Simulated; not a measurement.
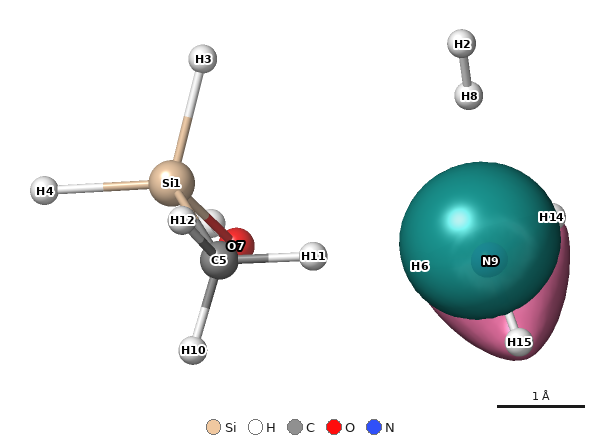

Figure 1: CH6OSi···H2···NH3. The HOMO at ±0.2 Å⁻³ᐟ² (teal and pink are the two phases), seen from one side.

The product side of a reaction path; geometry: PBE0-D4/def2-TZVP.

Method: RKS PBE0-D4/def2-TZVPP.

```xyz
15

Si   -0.1552    0.6432   -1.5773
H     1.1394   -2.8692    0.4445
H    -0.3291   -0.7514   -2.0725
H    -0.1057    1.5370   -2.7716
C     1.3657    0.8045   -0.5349
H    -1.2249    0.0316    1.2987
O    -1.4485    1.0770   -0.6260
H     0.7713   -2.3356    0.8217
N    -0.7618   -0.5593    1.9825
H     1.5105    1.8387   -0.2143
H     1.2745    0.1699    0.3499
H     2.2485    0.4928   -1.0989
H    -2.2927    1.1789   -1.0670
H    -1.4229   -1.2703    2.2696
H    -0.5691    0.0123    2.7957
```

> What is the character of this orbital?

By Hirshfeld shares it lies mainly on N9 (about 75 %), H15 (about 5 %), H14 (about 5 %) and H6 (about 5 %); largely a lone pair of N9. Its energy is −7.47 eV.

The PBE0-D4/def2-TZVPP run behind this (15 atoms in its input) took 1.9 s of wall time on 8 threads of Arm Neoverse V1. Launch command: `dft run in.yaml --threads 8 --pin off --events-out ev --progress --plain --max-ram 19148MiB`. The host was shared, so the time is rough. The program was a development build.
